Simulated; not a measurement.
BSiH$_{7}$O: molecular dynamics (part 1 of 4)

System: BSiH$_{7}$O.
Method: RKS PBE-D4/cc-pVDZ.

It belongs to a series of runs on one base structure; here: dynamics from the highest image of the converged band. Figures and captions count atoms from 1; the log counts them from 0 in places.

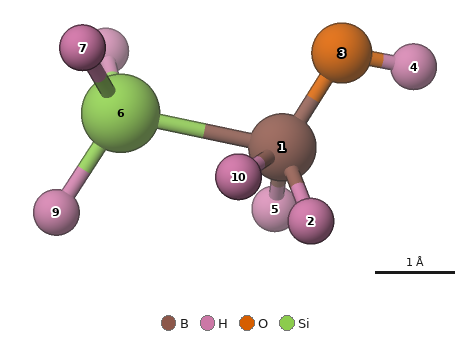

The starting structure (ball-and-stick view, seen at a tilt; atoms are numbered from 1 in the order of the input).

Input
```yaml
crystal:
  periodic: [false, false, false]
  atoms:
    - { symbol: B, position_ang: [0.164382, 0.232264, 0.170364] }
    - { symbol: H, position_ang: [-0.467058, -0.575725, 1.008158] }
    - { symbol: O, position_ang: [1.490309, -0.14965, -0.187086] }
    - { symbol: H, position_ang: [1.472405, -0.982329, -0.691139] }
    - { symbol: H, position_ang: [-0.802314, 0.335682, -0.57565] }
    - { symbol: Si, position_ang: [0.11839, 2.265259, 0.744808] }
    - { symbol: H, position_ang: [1.051699, 2.665746, 1.86343] }
    - { symbol: H, position_ang: [0.561256, 2.971367, -0.511555] }
    - { symbol: H, position_ang: [-1.283018, 2.693054, 1.107822] }
    - { symbol: H, position_ang: [-0.08445, 0.380733, 1.430748] }
basis:
  gaussian: { orbitals: cc-pVDZ }
hamiltonian:
  xc: pbe
  dispersion: d4
md:
  timestep: 0.5
  n_steps: 200
  ensemble: nve
  temperature: 100.0
  initial_velocities: maxwell_boltzmann
  seed: 5579
```

Run as:
```bash
dft run input.yaml --threads 1 --pin off --max-ram 2048MiB --backend cpu --events-out ev --progress --plain --runs-dir out
```

The program's output
```
Engine: dft, x86_64-unknown-linux-gnu
Functional definition: PBE
  parameter kappa = 0.804
  parameter beta = 0.06672455060314922
  exchange = pbe_x(kappa = kappa, mu = beta*pi^2/3)
  correlation = pbe_c(beta = beta)
933 factors; their error is unknown
mean field evaluation 1: about -10700.4083 eV, gradient 5.2e1 eV
mean field evaluation 2: about -10678.0795 eV, gradient 1.1e2 eV
mean field evaluation 4: about -10706.1003 eV, gradient 6.8e0 eV
mean field evaluation 8: about -10706.2260 eV, gradient 6.4e-2 eV
mean field evaluation 16: about -10706.1898 eV, gradient 6.1e-5 eV
mean field -10706.18975877 eV, -393.4452167186 hartree, gradient 6.1e-5 eV, S^2 0.000000; 0 other end points of the search recorded, 0 dependent functions left out
the calculation of the forces begins
reference -10706.18979535 eV, -393.4452180630 hartree; 17, 17 occupied and 64, 64 virtual orbitals, 933 factors
md step     0: t =     0.00 fs  T =   100.0 K  F+E_penalty+E_count = -10706.34007272 eV  E_kin = 0.103408 eV  conserved = -10706.23666472 eV  (25 SCF iters)
these checks for a lower state are left out or cut short: starts, cluster_reference, orbital_swaps, neighbouring_geometries, increment
933 factors; their error is unknown
mean field -10706.18865289 eV, -393.4451760784 hartree, gradient 1.7e-5 eV, S^2 0.000000; 0 other end points of the search recorded, 0 dependent functions left out
the calculation of the forces begins
reference -10706.18868949 eV, -393.4451774235 hartree; 17, 17 occupied and 64, 64 virtual orbitals, 933 factors
md step     1: t =     0.50 fs  T =    98.9 K  F+E_penalty+E_count = -10706.33897259 eV  E_kin = 0.102319 eV  conserved = -10706.23665350 eV  (29 SCF iters)
[... from here on the SCF iterations and repeated set-up lines of each step are left out, up to the last step ...]
md step     2: t =     1.00 fs  T =    96.1 K  F+E_penalty+E_count = -10706.33599310 eV  E_kin = 0.099363 eV  conserved = -10706.23662987 eV  (29 SCF iters)
md step     3: t =     1.50 fs  T =    91.8 K  F+E_penalty+E_count = -10706.33150148 eV  E_kin = 0.094904 eV  conserved = -10706.23659748 eV  (29 SCF iters)
md step     4: t =     2.00 fs  T =    86.5 K  F+E_penalty+E_count = -10706.32600580 eV  E_kin = 0.089445 eV  conserved = -10706.23656085 eV  (29 SCF iters)
md step     5: t =     2.50 fs  T =    80.8 K  F+E_penalty+E_count = -10706.32008324 eV  E_kin = 0.083559 eV  conserved = -10706.23652467 eV  (29 SCF iters)
md step     6: t =     3.00 fs  T =    75.2 K  F+E_penalty+E_count = -10706.31430520 eV  E_kin = 0.077812 eV  conserved = -10706.23649328 eV  (29 SCF iters)
md step     7: t =     3.50 fs  T =    70.3 K  F+E_penalty+E_count = -10706.30916871 eV  E_kin = 0.072699 eV  conserved = -10706.23647003 eV  (28 SCF iters)
md step     8: t =     4.00 fs  T =    66.3 K  F+E_penalty+E_count = -10706.30504242 eV  E_kin = 0.068585 eV  conserved = -10706.23645707 eV  (29 SCF iters)
md step     9: t =     4.50 fs  T =    63.5 K  F+E_penalty+E_count = -10706.30213227 eV  E_kin = 0.065677 eV  conserved = -10706.23645516 eV  (29 SCF iters)
md step    10: t =     5.00 fs  T =    61.9 K  F+E_penalty+E_count = -10706.30046919 eV  E_kin = 0.064006 eV  conserved = -10706.23646355 eV  (29 SCF iters)
md step    11: t =     5.50 fs  T =    61.3 K  F+E_penalty+E_count = -10706.29992028 eV  E_kin = 0.063440 eV  conserved = -10706.23648063 eV  (29 SCF iters)
md step    12: t =     6.00 fs  T =    61.6 K  F+E_penalty+E_count = -10706.30021922 eV  E_kin = 0.063716 eV  conserved = -10706.23650330 eV  (29 SCF iters)
md step    13: t =     6.50 fs  T =    62.4 K  F+E_penalty+E_count = -10706.30101554 eV  E_kin = 0.064488 eV  conserved = -10706.23652782 eV  (28 SCF iters)
md step    14: t =     7.00 fs  T =    63.2 K  F+E_penalty+E_count = -10706.30193532 eV  E_kin = 0.065385 eV  conserved = -10706.23655006 eV  (28 SCF iters)
md step    15: t =     7.50 fs  T =    63.9 K  F+E_penalty+E_count = -10706.30264786 eV  E_kin = 0.066082 eV  conserved = -10706.23656597 eV  (28 SCF iters)
md step    16: t =     8.00 fs  T =    64.2 K  F+E_penalty+E_count = -10706.30293074 eV  E_kin = 0.066359 eV  conserved = -10706.23657205 eV  (28 SCF iters)
md step    17: t =     8.50 fs  T =    64.0 K  F+E_penalty+E_count = -10706.30272431 eV  E_kin = 0.066158 eV  conserved = -10706.23656601 eV  (27 SCF iters)
md step    18: t =     9.00 fs  T =    63.5 K  F+E_penalty+E_count = -10706.30216635 eV  E_kin = 0.065619 eV  conserved = -10706.23654730 eV  (28 SCF iters)
md step    19: t =     9.50 fs  T =    62.9 K  F+E_penalty+E_count = -10706.30159741 eV  E_kin = 0.065080 eV  conserved = -10706.23651772 eV  (28 SCF iters)
md step    20: t =    10.00 fs  T =    62.9 K  F+E_penalty+E_count = -10706.30152962 eV  E_kin = 0.065048 eV  conserved = -10706.23648141 eV  (28 SCF iters)
md step    21: t =    10.50 fs  T =    64.0 K  F+E_penalty+E_count = -10706.30257812 eV  E_kin = 0.066134 eV  conserved = -10706.23644453 eV  (28 SCF iters)
md step    22: t =    11.00 fs  T =    66.7 K  F+E_penalty+E_count = -10706.30536037 eV  E_kin = 0.068946 eV  conserved = -10706.23641447 eV  (28 SCF iters)
md step    23: t =    11.50 fs  T =    71.5 K  F+E_penalty+E_count = -10706.31037758 eV  E_kin = 0.073979 eV  conserved = -10706.23639850 eV  (28 SCF iters)
md step    24: t =    12.00 fs  T =    78.8 K  F+E_penalty+E_count = -10706.31789945 eV  E_kin = 0.081497 eV  conserved = -10706.23640199 eV  (28 SCF iters)
md step    25: t =    12.50 fs  T =    88.4 K  F+E_penalty+E_count = -10706.32788060 eV  E_kin = 0.091454 eV  conserved = -10706.23642663 eV  (28 SCF iters)
md step    26: t =    13.00 fs  T =   100.1 K  F+E_penalty+E_count = -10706.33993648 eV  E_kin = 0.103467 eV  conserved = -10706.23646923 eV  (28 SCF iters)
md step    27: t =    13.50 fs  T =   113.0 K  F+E_penalty+E_count = -10706.35339515 eV  E_kin = 0.116873 eV  conserved = -10706.23652189 eV  (28 SCF iters)
md step    28: t =    14.00 fs  T =   126.5 K  F+E_penalty+E_count = -10706.36742076 eV  E_kin = 0.130847 eV  conserved = -10706.23657411 eV  (28 SCF iters)
md step    29: t =    14.50 fs  T =   139.8 K  F+E_penalty+E_count = -10706.38117956 eV  E_kin = 0.144564 eV  conserved = -10706.23661508 eV  (28 SCF iters)
md step    30: t =    15.00 fs  T =   152.2 K  F+E_penalty+E_count = -10706.39400867 eV  E_kin = 0.157372 eV  conserved = -10706.23663628 eV  (28 SCF iters)
md step    31: t =    15.50 fs  T =   163.4 K  F+E_penalty+E_count = -10706.40554948 eV  E_kin = 0.168918 eV  conserved = -10706.23663196 eV  (28 SCF iters)
md step    32: t =    16.00 fs  T =   173.3 K  F+E_penalty+E_count = -10706.41583021 eV  E_kin = 0.179230 eV  conserved = -10706.23659988 eV  (28 SCF iters)
md step    33: t =    16.50 fs  T =   182.5 K  F+E_penalty+E_count = -10706.42525940 eV  E_kin = 0.188689 eV  conserved = -10706.23657038 eV  (28 SCF iters, 3 dispersion substeps)
md step    34: t =    17.00 fs  T =   191.2 K  F+E_penalty+E_count = -10706.43429717 eV  E_kin = 0.197756 eV  conserved = -10706.23654126 eV  (28 SCF iters, 3 dispersion substeps)
md step    35: t =    17.50 fs  T =   199.7 K  F+E_penalty+E_count = -10706.44303720 eV  E_kin = 0.206526 eV  conserved = -10706.23651151 eV  (28 SCF iters, 3 dispersion substeps)
md step    36: t =    18.00 fs  T =   208.2 K  F+E_penalty+E_count = -10706.45173765 eV  E_kin = 0.215248 eV  conserved = -10706.23648993 eV  (28 SCF iters, 3 dispersion substeps)
md step    37: t =    18.50 fs  T =   217.0 K  F+E_penalty+E_count = -10706.46083928 eV  E_kin = 0.224351 eV  conserved = -10706.23648800 eV  (26 SCF iters, 3 dispersion substeps)
md step    38: t =    19.00 fs  T =   226.3 K  F+E_penalty+E_count = -10706.47048331 eV  E_kin = 0.233974 eV  conserved = -10706.23650911 eV  (29 SCF iters, 3 dispersion substeps)
md step    39: t =    19.50 fs  T =   235.8 K  F+E_penalty+E_count = -10706.48042867 eV  E_kin = 0.243877 eV  conserved = -10706.23655189 eV  (29 SCF iters, 3 dispersion substeps)
md step    40: t =    20.00 fs  T =   245.1 K  F+E_penalty+E_count = -10706.49011233 eV  E_kin = 0.253504 eV  conserved = -10706.23660827 eV  (29 SCF iters, 3 dispersion substeps)
md step    41: t =    20.50 fs  T =   253.5 K  F+E_penalty+E_count = -10706.49877885 eV  E_kin = 0.262118 eV  conserved = -10706.23666134 eV  (29 SCF iters, 3 dispersion substeps)
md step    42: t =    21.00 fs  T =   260.2 K  F+E_penalty+E_count = -10706.50573837 eV  E_kin = 0.269051 eV  conserved = -10706.23668739 eV  (28 SCF iters, 3 dispersion substeps)
md step    43: t =    21.50 fs  T =   265.0 K  F+E_penalty+E_count = -10706.51072686 eV  E_kin = 0.274060 eV  conserved = -10706.23666698 eV  (28 SCF iters, 3 dispersion substeps)
md step    44: t =    22.00 fs  T =   268.4 K  F+E_penalty+E_count = -10706.51419012 eV  E_kin = 0.277590 eV  conserved = -10706.23660031 eV  (28 SCF iters, 3 dispersion substeps)
md step    45: t =    22.50 fs  T =   271.5 K  F+E_penalty+E_count = -10706.51724852 eV  E_kin = 0.280731 eV  conserved = -10706.23651765 eV  (28 SCF iters, 3 dispersion substeps)
md step    46: t =    23.00 fs  T =   275.4 K  F+E_penalty+E_count = -10706.52121540 eV  E_kin = 0.284747 eV  conserved = -10706.23646836 eV  (28 SCF iters, 3 dispersion substeps)
md step    47: t =    23.50 fs  T =   280.8 K  F+E_penalty+E_count = -10706.52685599 eV  E_kin = 0.290368 eV  conserved = -10706.23648765 eV  (28 SCF iters, 3 dispersion substeps)
md step    48: t =    24.00 fs  T =   287.5 K  F+E_penalty+E_count = -10706.53387353 eV  E_kin = 0.297305 eV  conserved = -10706.23656821 eV  (28 SCF iters, 3 dispersion substeps)
md step    49: t =    24.50 fs  T =   294.3 K  F+E_penalty+E_count = -10706.54104164 eV  E_kin = 0.304380 eV  conserved = -10706.23666131 eV  (28 SCF iters, 3 dispersion substeps)
md step    50: t =    25.00 fs  T =   300.0 K  F+E_penalty+E_count = -10706.54694605 eV  E_kin = 0.310235 eV  conserved = -10706.23671140 eV  (28 SCF iters, 3 dispersion substeps)
md step    51: t =    25.50 fs  T =   303.8 K  F+E_penalty+E_count = -10706.55082984 eV  E_kin = 0.314139 eV  conserved = -10706.23669112 eV  (28 SCF iters, 3 dispersion substeps)
md step    52: t =    26.00 fs  T =   306.0 K  F+E_penalty+E_count = -10706.55300970 eV  E_kin = 0.316398 eV  conserved = -10706.23661134 eV  (28 SCF iters, 3 dispersion substeps)
md step    53: t =    26.50 fs  T =   307.7 K  F+E_penalty+E_count = -10706.55469793 eV  E_kin = 0.318191 eV  conserved = -10706.23650644 eV  (28 SCF iters, 3 dispersion substeps)
md step    54: t =    27.00 fs  T =   310.5 K  F+E_penalty+E_count = -10706.55747027 eV  E_kin = 0.321057 eV  conserved = -10706.23641340 eV  (28 SCF iters, 3 dispersion substeps)
md step    55: t =    27.50 fs  T =   315.6 K  F+E_penalty+E_count = -10706.56273084 eV  E_kin = 0.326371 eV  conserved = -10706.23636026 eV  (28 SCF iters, 3 dispersion substeps)
md step    56: t =    28.00 fs  T =   323.9 K  F+E_penalty+E_count = -10706.57132735 eV  E_kin = 0.334962 eV  conserved = -10706.23636542 eV  (26 SCF iters, 3 dispersion substeps)
md step    57: t =    28.50 fs  T =   335.4 K  F+E_penalty+E_count = -10706.58327830 eV  E_kin = 0.346843 eV  conserved = -10706.23643526 eV  (29 SCF iters, 3 dispersion substeps)
md step    58: t =    29.00 fs  T =   349.2 K  F+E_penalty+E_count = -10706.59762931 eV  E_kin = 0.361075 eV  conserved = -10706.23655451 eV  (29 SCF iters, 3 dispersion substeps)
md step    59: t =    29.50 fs  T =   363.6 K  F+E_penalty+E_count = -10706.61263800 eV  E_kin = 0.375961 eV  conserved = -10706.23667729 eV  (29 SCF iters, 3 dispersion substeps)
md step    60: t =    30.00 fs  T =   376.9 K  F+E_penalty+E_count = -10706.62648268 eV  E_kin = 0.389745 eV  conserved = -10706.23673763 eV  (27 SCF iters, 3 dispersion substeps)
md step    61: t =    30.50 fs  T =   388.4 K  F+E_penalty+E_count = -10706.63830120 eV  E_kin = 0.401613 eV  conserved = -10706.23668818 eV  (28 SCF iters, 3 dispersion substeps)
md step    62: t =    31.00 fs  T =   398.8 K  F+E_penalty+E_count = -10706.64890030 eV  E_kin = 0.412352 eV  conserved = -10706.23654830 eV  (27 SCF iters, 3 dispersion substeps)
md step    63: t =    31.50 fs  T =   410.0 K  F+E_penalty+E_count = -10706.66041699 eV  E_kin = 0.424002 eV  conserved = -10706.23641485 eV  (28 SCF iters, 3 dispersion substeps)
md step    64: t =    32.00 fs  T =   424.0 K  F+E_penalty+E_count = -10706.67484375 eV  E_kin = 0.438445 eV  conserved = -10706.23639913 eV  (28 SCF iters, 3 dispersion substeps)
md step    65: t =    32.50 fs  T =   440.8 K  F+E_penalty+E_count = -10706.69239707 eV  E_kin = 0.455869 eV  conserved = -10706.23652788 eV  (28 SCF iters, 3 dispersion substeps)
md step    66: t =    33.00 fs  T =   458.8 K  F+E_penalty+E_count = -10706.71114108 eV  E_kin = 0.474426 eV  conserved = -10706.23671470 eV  (28 SCF iters, 3 dispersion substeps)
md step    67: t =    33.50 fs  T =   475.2 K  F+E_penalty+E_count = -10706.72825721 eV  E_kin = 0.491419 eV  conserved = -10706.23683833 eV  (28 SCF iters, 3 dispersion substeps)
md step    68: t =    34.00 fs  T =   488.4 K  F+E_penalty+E_count = -10706.74186129 eV  E_kin = 0.505026 eV  conserved = -10706.23683577 eV  (28 SCF iters, 3 dispersion substeps)
md step    69: t =    34.50 fs  T =   498.3 K  F+E_penalty+E_count = -10706.75198101 eV  E_kin = 0.515252 eV  conserved = -10706.23672930 eV  (28 SCF iters, 3 dispersion substeps)
md step    70: t =    35.00 fs  T =   506.4 K  F+E_penalty+E_count = -10706.76024106 eV  E_kin = 0.523651 eV  conserved = -10706.23658985 eV  (28 SCF iters, 3 dispersion substeps)
md step    71: t =    35.50 fs  T =   514.7 K  F+E_penalty+E_count = -10706.76877476 eV  E_kin = 0.532286 eV  conserved = -10706.23648869 eV  (28 SCF iters, 3 dispersion substeps)
md step    72: t =    36.00 fs  T =   524.8 K  F+E_penalty+E_count = -10706.77912377 eV  E_kin = 0.542653 eV  conserved = -10706.23647035 eV  (28 SCF iters, 3 dispersion substeps)
md step    73: t =    36.50 fs  T =   536.7 K  F+E_penalty+E_count = -10706.79156158 eV  E_kin = 0.555016 eV  conserved = -10706.23654554 eV  (28 SCF iters, 3 dispersion substeps)
md step    74: t =    37.00 fs  T =   549.5 K  F+E_penalty+E_count = -10706.80492602 eV  E_kin = 0.568237 eV  conserved = -10706.23668907 eV  (27 SCF iters, 3 dispersion substeps)
md step    75: t =    37.50 fs  T =   561.0 K  F+E_penalty+E_count = -10706.81699640 eV  E_kin = 0.580158 eV  conserved = -10706.23683811 eV  (26 SCF iters, 3 dispersion substeps)
md step    76: t =    38.00 fs  T =   569.2 K  F+E_penalty+E_count = -10706.82546701 eV  E_kin = 0.588559 eV  conserved = -10706.23690837 eV  (28 SCF iters, 3 dispersion substeps)
md step    77: t =    38.50 fs  T =   572.9 K  F+E_penalty+E_count = -10706.82925540 eV  E_kin = 0.592415 eV  conserved = -10706.23684044 eV  (28 SCF iters, 3 dispersion substeps)
md step    78: t =    39.00 fs  T =   573.2 K  F+E_penalty+E_count = -10706.82938799 eV  E_kin = 0.592730 eV  conserved = -10706.23665798 eV  (28 SCF iters, 3 dispersion substeps)
md step    79: t =    39.50 fs  T =   572.6 K  F+E_penalty+E_count = -10706.82859521 eV  E_kin = 0.592115 eV  conserved = -10706.23648052 eV  (28 SCF iters, 3 dispersion substeps)
md step    80: t =    40.00 fs  T =   573.5 K  F+E_penalty+E_count = -10706.82951509 eV  E_kin = 0.593076 eV  conserved = -10706.23643919 eV  (28 SCF iters, 3 dispersion substeps)
md step    81: t =    40.50 fs  T =   576.6 K  F+E_penalty+E_count = -10706.83276377 eV  E_kin = 0.596205 eV  conserved = -10706.23655865 eV  (28 SCF iters, 3 dispersion substeps)
md step    82: t =    41.00 fs  T =   580.1 K  F+E_penalty+E_count = -10706.83657761 eV  E_kin = 0.599845 eV  conserved = -10706.23673308 eV  (28 SCF iters, 3 dispersion substeps)
md step    83: t =    41.50 fs  T =   581.7 K  F+E_penalty+E_count = -10706.83836501 eV  E_kin = 0.601539 eV  conserved = -10706.23682555 eV  (28 SCF iters, 3 dispersion substeps)
md step    84: t =    42.00 fs  T =   580.2 K  F+E_penalty+E_count = -10706.83674071 eV  E_kin = 0.599963 eV  conserved = -10706.23677800 eV  (28 SCF iters, 3 dispersion substeps)
md step    85: t =    42.50 fs  T =   576.2 K  F+E_penalty+E_count = -10706.83243998 eV  E_kin = 0.595811 eV  conserved = -10706.23662918 eV  (28 SCF iters, 3 dispersion substeps)
md step    86: t =    43.00 fs  T =   571.8 K  F+E_penalty+E_count = -10706.82776338 eV  E_kin = 0.591299 eV  conserved = -10706.23646437 eV  (28 SCF iters, 3 dispersion substeps)
md step    87: t =    43.50 fs  T =   569.5 K  F+E_penalty+E_count = -10706.82526516 eV  E_kin = 0.588904 eV  conserved = -10706.23636083 eV  (28 SCF iters, 3 dispersion substeps)
md step    88: t =    44.00 fs  T =   570.7 K  F+E_penalty+E_count = -10706.82654856 eV  E_kin = 0.590188 eV  conserved = -10706.23636055 eV  (28 SCF iters, 3 dispersion substeps)
md step    89: t =    44.50 fs  T =   575.5 K  F+E_penalty+E_count = -10706.83161470 eV  E_kin = 0.595150 eV  conserved = -10706.23646454 eV  (28 SCF iters, 3 dispersion substeps)
md step    90: t =    45.00 fs  T =   582.4 K  F+E_penalty+E_count = -10706.83884530 eV  E_kin = 0.602213 eV  conserved = -10706.23663205 eV  (28 SCF iters, 3 dispersion substeps)
md step    91: t =    45.50 fs  T =   588.8 K  F+E_penalty+E_count = -10706.84563402 eV  E_kin = 0.608849 eV  conserved = -10706.23678506 eV  (28 SCF iters, 3 dispersion substeps)
md step    92: t =    46.00 fs  T =   592.6 K  F+E_penalty+E_count = -10706.84960694 eV  E_kin = 0.612772 eV  conserved = -10706.23683468 eV  (28 SCF iters, 3 dispersion substeps)
md step    93: t =    46.50 fs  T =   593.0 K  F+E_penalty+E_count = -10706.84999230 eV  E_kin = 0.613256 eV  conserved = -10706.23673676 eV  (28 SCF iters, 3 dispersion substeps)
md step    94: t =    47.00 fs  T =   591.6 K  F+E_penalty+E_count = -10706.84825778 eV  E_kin = 0.611712 eV  conserved = -10706.23654573 eV  (25 SCF iters, 3 dispersion substeps)
md step    95: t =    47.50 fs  T =   590.7 K  F+E_penalty+E_count = -10706.84724502 eV  E_kin = 0.610843 eV  conserved = -10706.23640166 eV  (27 SCF iters, 3 dispersion substeps)
md step    96: t =    48.00 fs  T =   592.5 K  F+E_penalty+E_count = -10706.84908304 eV  E_kin = 0.612663 eV  conserved = -10706.23641990 eV  (27 SCF iters, 3 dispersion substeps)
md step    97: t =    48.50 fs  T =   596.6 K  F+E_penalty+E_count = -10706.85349630 eV  E_kin = 0.616912 eV  conserved = -10706.23658382 eV  (28 SCF iters, 3 dispersion substeps)
md step    98: t =    49.00 fs  T =   600.8 K  F+E_penalty+E_count = -10706.85804845 eV  E_kin = 0.621287 eV  conserved = -10706.23676172 eV  (28 SCF iters, 3 dispersion substeps)
md step    99: t =    49.50 fs  T =   602.7 K  F+E_penalty+E_count = -10706.86007506 eV  E_kin = 0.623247 eV  conserved = -10706.23682848 eV  (28 SCF iters, 3 dispersion substeps)
md step   100: t =    50.00 fs  T =   601.3 K  F+E_penalty+E_count = -10706.85856249 eV  E_kin = 0.621806 eV  conserved = -10706.23675602 eV  (28 SCF iters, 3 dispersion substeps)
md step   101: t =    50.50 fs  T =   597.6 K  F+E_penalty+E_count = -10706.85462159 eV  E_kin = 0.618018 eV  conserved = -10706.23660388 eV  (28 SCF iters, 3 dispersion substeps)
md step   102: t =    51.00 fs  T =   593.9 K  F+E_penalty+E_count = -10706.85060627 eV  E_kin = 0.614146 eV  conserved = -10706.23646067 eV  (28 SCF iters, 3 dispersion substeps)
md step   103: t =    51.50 fs  T =   592.2 K  F+E_penalty+E_count = -10706.84874351 eV  E_kin = 0.612349 eV  conserved = -10706.23639493 eV  (28 SCF iters, 3 dispersion substeps)
md step   104: t =    52.00 fs  T =   593.4 K  F+E_penalty+E_count = -10706.85005733 eV  E_kin = 0.613622 eV  conserved = -10706.23643529 eV  (28 SCF iters, 3 dispersion substeps)
```

Cost: the PBE-D4/cc-pVDZ dynamics run behind this (10 atoms in its input) took 2.4 min (wall time) on one thread of AMD EPYC 9R45 (Zen 5), with a peak memory of 0.13 GiB. The host was shared, so the time is rough. The program was a development build.
